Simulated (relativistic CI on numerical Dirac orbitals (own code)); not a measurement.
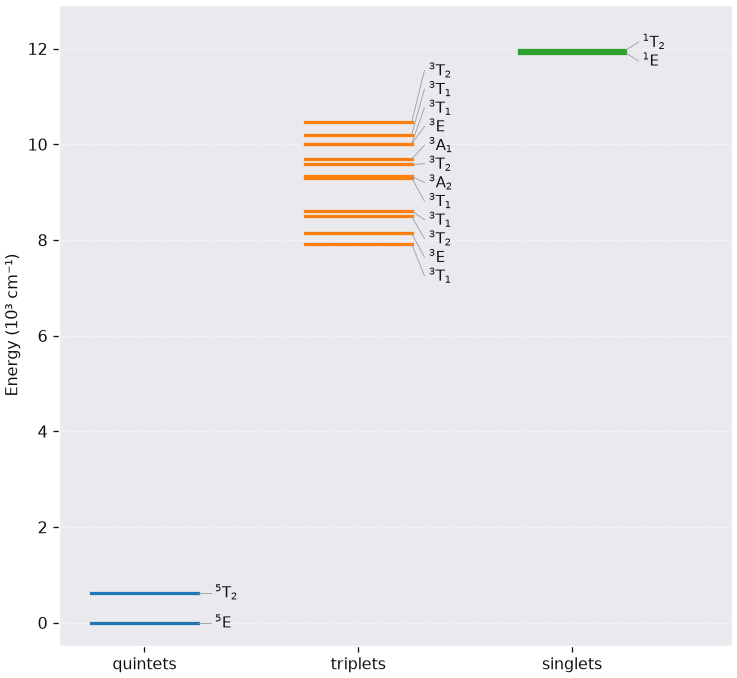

Terms of d⁶ with B = 330 and C = 1,680 cm⁻¹ in a field of Td symmetry with 10Dq = −630 cm⁻¹. Parametric ligand-field model of a d shell (Racah B and C, crystal field, no spin-orbit coupling), computed by exact diagonalisation.

Question: Give the ground term and the d–d bands.

Answer: The ground term is ⁵E, high spin, with 3.0 electrons in the e pair. Lowest spin-allowed bands: ⁵T₂ at 630 cm⁻¹. Lowest spin-forbidden terms: ³T₁ at 7,920 cm⁻¹ and ³E at 8,140 cm⁻¹.
